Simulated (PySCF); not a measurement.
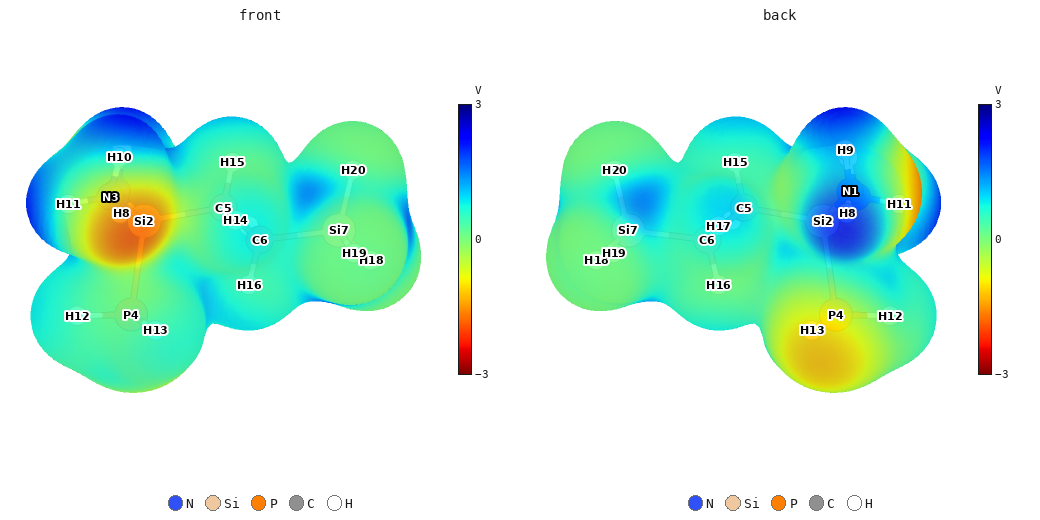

The picture shows: C2H13N2PSi2 (SMILES N[Si](N)(P)CC[SiH3]). The molecular electrostatic potential painted on the density surface at 0.004 e/bohr³, seen from the front and from behind; the colour scale runs from red (negative) to blue (positive).

Geometry: GFN2-xTB.

All numbers below come from PBE0/pcSseg-1, SCF density, gas phase, non-relativistic in PySCF 2.14.0.

```xyz
20

N    -1.8133    1.7433   -0.4165
Si   -1.3548    0.1104   -0.0456
N    -2.3337   -0.5814    1.2040
P    -1.6082   -0.9350   -2.0231
C     0.4571   -0.1022    0.5280
C     1.4364    0.1523   -0.6157
Si    3.2463   -0.1286   -0.1134
H    -1.6223    2.1007   -1.3388
H    -1.6737    2.4678    0.2698
H    -2.1698   -0.2986    2.1569
H    -3.3247   -0.6616    1.0409
H    -2.9382   -1.2477   -1.8240
H    -1.1936   -2.1643   -1.5471
H     0.6113   -1.1070    0.9211
H     0.6660    0.5875    1.3470
H     1.1775   -0.5045   -1.4521
H     1.3033    1.1728   -0.9825
H     4.1280    0.1914   -1.2376
H     3.4295   -1.5261    0.2849
H     3.5718    0.7416    1.0214
```

Q: Which sites attract a positive test charge, and which a negative one?

A: A positive charge is drawn to the negative regions and a negative charge to the positive ones. The most negative region (about −1.7 V, or −39 kcal/mol for a unit charge) lies over N3, the most positive (about +2.1 V, or +48 kcal/mol for a unit charge) over H9 and H10. N3 is a likely acceptor of a hydrogen bond.

Q: How polar is the molecule by this calculation?

A: Its dipole moment is 2.33 D.

The PBE0/pcSseg-1 NMR shielding run behind this (20 atoms in its input) took 88 s of wall time on one thread of Arm Neoverse N1, with a peak memory of 0.92 GiB. The host was shared with other jobs.
